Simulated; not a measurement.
# C2H6Cl2Si (dichlorodimethylsilane) at 5 levels

We compute a comparison of 5 runs (B3LYP/6-31G*, PBE0/6-31G*, BLYP/6-31G**, B3LYP/def2-TZVP) of C2H6Cl2Si (dichlorodimethylsilane). 

Program for the calculation: unnamed code.

4 further runs of the same task are left out: 1 that didn't finish, 3 set aside as unsound or not needed.

### Step 1. Starting point

The species is C2H6Cl2Si (11 atoms), meant as a singlet with charge 0. SMILES: `C[Si](C)(Cl)Cl`. The coordinates come from a PBE0-D4/def2-TZVP relaxation.

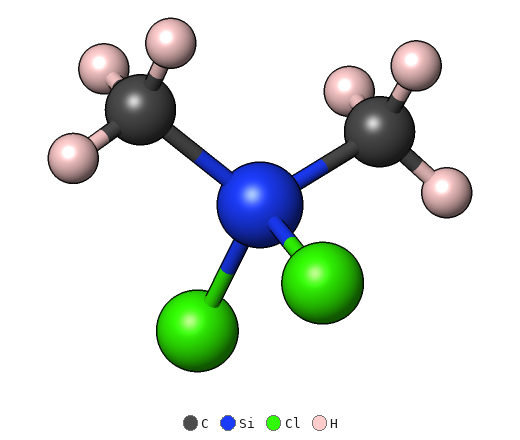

The structure, seen from a chosen angle (carbon dark grey, silicon blue, chlorine green, hydrogen pink).

### Step 2. Energy and gradient at B3LYP/6-31G(d) (spherical functions) (run 1)

Input file job.yaml:

```yaml
crystal:
  periodic: [false, false, false]
  atoms:
    - {symbol: C, position_ang: [-1.474780, 0.260330, 0.569630]}
    - {symbol: Si, position_ang: [0.049440, 0.400780, -0.470390]}
    - {symbol: C, position_ang: [1.413930, -0.753620, 0.009340]}
    - {symbol: Cl, position_ang: [-0.457830, 0.039560, -2.432040]}
    - {symbol: Cl, position_ang: [0.750400, 2.332220, -0.351670]}
    - {symbol: H, position_ang: [-1.240880, 0.476080, 1.614990]}
    - {symbol: H, position_ang: [-2.234960, 0.966850, 0.231850]}
    - {symbol: H, position_ang: [-1.886320, -0.749770, 0.503510]}
    - {symbol: H, position_ang: [1.724400, -0.565080, 1.039920]}
    - {symbol: H, position_ang: [2.278000, -0.616910, -0.643230]}
    - {symbol: H, position_ang: [1.078600, -1.790430, -0.071900]}
basis:
  gaussian:
    orbitals: 6-31G_st_-spherical.json
hamiltonian:
  xc: {name: B3LYP}
accuracy: high
output:
  forces: true
  orbitals: {seedname: orbitals}
```

The basis set 6-31G* is read from a file made from the Basis Set Exchange's data (not shown).

Launch:

```console
dft run job.yaml --threads 1 --pin off --max-ram 3480MiB --events-out events.jsonl --progress --plain --runs-dir runs
```

The program printed, cut to the lines that bear on the results:

```text
Warning: RAYON_NUM_THREADS=1 ignored (pool sized by the plan → 1); use --threads N
Functional definition: B3LYP
  name "B3LYP"
[...]
2179 factors; integrals over basis functions are off by at most 4.3e-9 eV
[...]
mean field -35098.22468973 eV, -1289.8359669164 hartree, gradient 3.1e-8 eV, S^2 0.000000; 0 other end points of the search recorded, 0 dependent functions left out
[...]
reference -35098.22473088 eV, -1289.8359684288 hartree; 33, 33 occupied and 61, 61 virtual orbitals, 2179 factors
Total energy: -35098.22473088 eV, -1289.8359684288 hartree
Atom 0 at    -1.474780     0.260330     0.569630 Å, force    -0.151252    -0.003095     0.091215 eV/Å
Atom 1 at     0.049440     0.400780    -0.470390 Å, force    -0.011482    -0.092973     0.109286 eV/Å
Atom 2 at     1.413930    -0.753620     0.009340 Å, force     0.138187    -0.104303     0.034938 eV/Å
Atom 3 at    -0.457830     0.039560    -2.432040 Å, force    -0.141532    -0.118816    -0.514794 eV/Å
Atom 4 at     0.750400     2.332220    -0.351670 Å, force     0.189755     0.509842     0.055673 eV/Å
Atom 5 at    -1.240880     0.476080     1.614990 Å, force    -0.019074     0.011637     0.119562 eV/Å
Atom 6 at    -2.234960     0.966850     0.231850 Å, force    -0.110499     0.053719     0.004988 eV/Å
Atom 7 at    -1.886320    -0.749770     0.503510 Å, force    -0.074282    -0.093102     0.024467 eV/Å
Atom 8 at     1.724400    -0.565080     1.039920 Å, force     0.060796    -0.016398     0.104082 eV/Å
Atom 9 at     2.278000    -0.616910    -0.643230 Å, force     0.113876    -0.025131    -0.038408 eV/Å
Atom 10 at     1.078600    -1.790430    -0.071900 Å, force     0.005507    -0.121381     0.008990 eV/Å
Dipole moment:    -0.046509    -0.377041     0.442519 e Å
```

Run time: 31 s. Hardware: 1 thread of Intel Xeon at 2.50GHz (Skylake/Cascade Lake), shared host; peak memory 0.39 GiB.

### Step 3. Energy and forces at PBE0/6-31G(d) (spherical functions) (run 2)

Input file input.yaml:

```yaml
crystal:
  periodic: [false, false, false]
  atoms:
    - {symbol: C, position_ang: [-1.474780, 0.260330, 0.569630]}
    - {symbol: Si, position_ang: [0.049440, 0.400780, -0.470390]}
    - {symbol: C, position_ang: [1.413930, -0.753620, 0.009340]}
    - {symbol: Cl, position_ang: [-0.457830, 0.039560, -2.432040]}
    - {symbol: Cl, position_ang: [0.750400, 2.332220, -0.351670]}
    - {symbol: H, position_ang: [-1.240880, 0.476080, 1.614990]}
    - {symbol: H, position_ang: [-2.234960, 0.966850, 0.231850]}
    - {symbol: H, position_ang: [-1.886320, -0.749770, 0.503510]}
    - {symbol: H, position_ang: [1.724400, -0.565080, 1.039920]}
    - {symbol: H, position_ang: [2.278000, -0.616910, -0.643230]}
    - {symbol: H, position_ang: [1.078600, -1.790430, -0.071900]}
basis:
  gaussian:
    orbitals: 6-31G_st_-spherical.json
hamiltonian:
  xc: pbe0
accuracy: high
output:
  forces: true
  orbitals: {seedname: orbitals}
```

The basis set 6-31G* is read from a file made from the Basis Set Exchange's data (not shown).

Launch:

```console
dft run input.yaml --threads 1 --pin off --max-ram 3480MiB --events-out events.jsonl --progress --plain --runs-dir runs
```

The program printed, cut to the lines that bear on the results:

```text
Warning: RAYON_NUM_THREADS=1 ignored (pool sized by the plan → 1); use --threads N
Functional definition: PBE0
  name "PBE0"
[...]
2179 factors; integrals over basis functions are off by at most 4.3e-9 eV
[...]
mean field -35082.78199431 eV, -1289.2684583271 hartree, gradient 4.8e-8 eV, S^2 0.000000; 0 other end points of the search recorded, 0 dependent functions left out
[...]
reference -35082.78199658 eV, -1289.2684584105 hartree; 33, 33 occupied and 61, 61 virtual orbitals, 2179 factors
Total energy: -35082.78199658 eV, -1289.2684584105 hartree
Atom 0 at    -1.474780     0.260330     0.569630 Å, force    -0.064335     0.009217     0.027160 eV/Å
Atom 1 at     0.049440     0.400780    -0.470390 Å, force    -0.000949    -0.007581     0.009063 eV/Å
Atom 2 at     1.413930    -0.753620     0.009340 Å, force     0.061401    -0.034520     0.002638 eV/Å
Atom 3 at    -0.457830     0.039560    -2.432040 Å, force    -0.067145    -0.060170    -0.237404 eV/Å
Atom 4 at     0.750400     2.332220    -0.351670 Å, force     0.088794     0.235757     0.031143 eV/Å
Atom 5 at    -1.240880     0.476080     1.614990 Å, force    -0.006735     0.013164     0.103214 eV/Å
Atom 6 at    -2.234960     0.966850     0.231850 Å, force    -0.097680     0.054841    -0.003694 eV/Å
Atom 7 at    -1.886320    -0.749770     0.503510 Å, force    -0.058527    -0.085092     0.013996 eV/Å
Atom 8 at     1.724400    -0.565080     1.039920 Å, force     0.047335    -0.005815     0.092735 eV/Å
Atom 9 at     2.278000    -0.616910    -0.643230 Å, force     0.102382    -0.015478    -0.042372 eV/Å
Atom 10 at     1.078600    -1.790430    -0.071900 Å, force    -0.004540    -0.104323     0.003522 eV/Å
Dipole moment:    -0.047667    -0.386430     0.453538 e Å
```

Run time: 40 s. Hardware: 1 thread of Intel Xeon at 2.50GHz (Skylake/Cascade Lake), shared host; peak memory 0.39 GiB.

Runs 3 to 4 aren't shown in full; the table further down has their settings and results.

### Step 4. Energy and gradient at B3LYP/def2-TZVP (run 5)

Input file molecule.yaml:

```yaml
crystal:
  periodic: [false, false, false]
  atoms:
    - {symbol: C, position_ang: [-1.474780, 0.260330, 0.569630]}
    - {symbol: Si, position_ang: [0.049440, 0.400780, -0.470390]}
    - {symbol: C, position_ang: [1.413930, -0.753620, 0.009340]}
    - {symbol: Cl, position_ang: [-0.457830, 0.039560, -2.432040]}
    - {symbol: Cl, position_ang: [0.750400, 2.332220, -0.351670]}
    - {symbol: H, position_ang: [-1.240880, 0.476080, 1.614990]}
    - {symbol: H, position_ang: [-2.234960, 0.966850, 0.231850]}
    - {symbol: H, position_ang: [-1.886320, -0.749770, 0.503510]}
    - {symbol: H, position_ang: [1.724400, -0.565080, 1.039920]}
    - {symbol: H, position_ang: [2.278000, -0.616910, -0.643230]}
    - {symbol: H, position_ang: [1.078600, -1.790430, -0.071900]}
basis:
  gaussian:
    orbitals: def2-TZVP
magnetization:
  spin_polarized: false
  initial_magnetization: 0
hamiltonian:
  xc: {name: B3LYP}
accuracy: high
output: {forces: true, orbitals: {seedname: orbitals}}
```

Launch:

```console
dft run molecule.yaml --threads 1 --pin off --max-ram 3480MiB --events-out events.jsonl --progress --plain --runs-dir runs
```

The program printed, cut to the lines that bear on the results:

```text
Warning: RAYON_NUM_THREADS=1 ignored (pool sized by the plan → 1); use --threads N
[... 2 set-up lines as earlier in the session ...]
[...]
3717 factors; integrals over basis functions are off by at most 2.8e-8 eV
[...]
mean field -35102.07487570 eV, -1289.9774586410 hartree, gradient 5.5e-8 eV, S^2 0.000000; 0 other end points of the search recorded, 0 dependent functions left out
[...]
reference -35102.07492096 eV, -1289.9774603043 hartree; 33, 33 occupied and 176, 176 virtual orbitals, 3717 factors
Total energy: -35102.07492096 eV, -1289.9774603043 hartree
Atom 0 at    -1.474780     0.260330     0.569630 Å, force    -0.105623    -0.015188     0.078052 eV/Å
Atom 1 at     0.049440     0.400780    -0.470390 Å, force    -0.008517    -0.068930     0.081056 eV/Å
Atom 2 at     1.413930    -0.753620     0.009340 Å, force     0.093478    -0.084705     0.039300 eV/Å
Atom 3 at    -0.457830     0.039560    -2.432040 Å, force    -0.074761    -0.059251    -0.278328 eV/Å
Atom 4 at     0.750400     2.332220    -0.351670 Å, force     0.101362     0.274975     0.024969 eV/Å
Atom 5 at    -1.240880     0.476080     1.614990 Å, force    -0.031061    -0.009926    -0.012997 eV/Å
Atom 6 at    -2.234960     0.966850     0.231850 Å, force     0.000890    -0.025982     0.028196 eV/Å
Atom 7 at    -1.886320    -0.749770     0.503510 Å, force    -0.012011     0.026395     0.019815 eV/Å
Atom 8 at     1.724400    -0.565080     1.039920 Å, force     0.012157    -0.025058    -0.021375 eV/Å
Atom 9 at     2.278000    -0.616910    -0.643230 Å, force    -0.007100    -0.023298     0.029839 eV/Å
Atom 10 at     1.078600    -1.790430    -0.071900 Å, force     0.031185     0.010969     0.011473 eV/Å
Dipole moment:    -0.038573    -0.312707     0.367007 e Å
```

Wall time 97 s (1 thread of Intel Xeon at 2.50GHz (Skylake/Cascade Lake), shared host); peak memory 1.2 GiB.

### Step 5. Overview of the runs

| run | level | Cartesian functions | energy (Eh) | dipole moment (D) | HOMO energy (eV) | LUMO energy (eV) | wall time |
| --- | --- | --- | --- | --- | --- | --- | --- |
| 1 | B3LYP/6-31G* (spherical functions) | no | -1289.835968 | 2.80 | -8.31 | 0.92 | 31 s |
| 2 | PBE0/6-31G* (spherical functions) | no | -1289.268458 | 2.87 | -8.60 | 1.10 | 40 s |
| 3 | B3LYP/6-31G* (Cartesian functions) | yes | -1289.845606 | 2.80 | -8.31 | 0.92 | 28 s |
| 4 | BLYP/6-31G** (spherical functions) | no | -1289.715774 | 2.72 | -7.02 | 0.32 | 37 s |
| 5 | B3LYP/def2-TZVP | no | -1289.977460 | 2.32 | -8.39 | 0.60 | 97 s |

### Step 6. Results

| quantity | value |
| --- | --- |
| run 5: total energy | -1289.97746 Eh |
| run 5: dipole moment | 2.32 D |
| run 5: HOMO energy | -8.39 eV |
| run 5: LUMO energy | 0.60 eV |
| run 5: HOMO–LUMO gap | 9.00 eV |
| run 5: largest force on an atom | 0.294 eV/Å |

In words: The dipole moment (its size) runs from 2.32 D (B3LYP/def2-TZVP) to 2.87 D (PBE0/6-31G*). The two ends differ in method and basis. The HOMO–LUMO gap runs from 7.34 eV (BLYP/6-31G**) to 9.70 eV (PBE0/6-31G*). Totals of different functionals can't be ranked against each other. All runs together took 3.9 min, the longest 97 s.
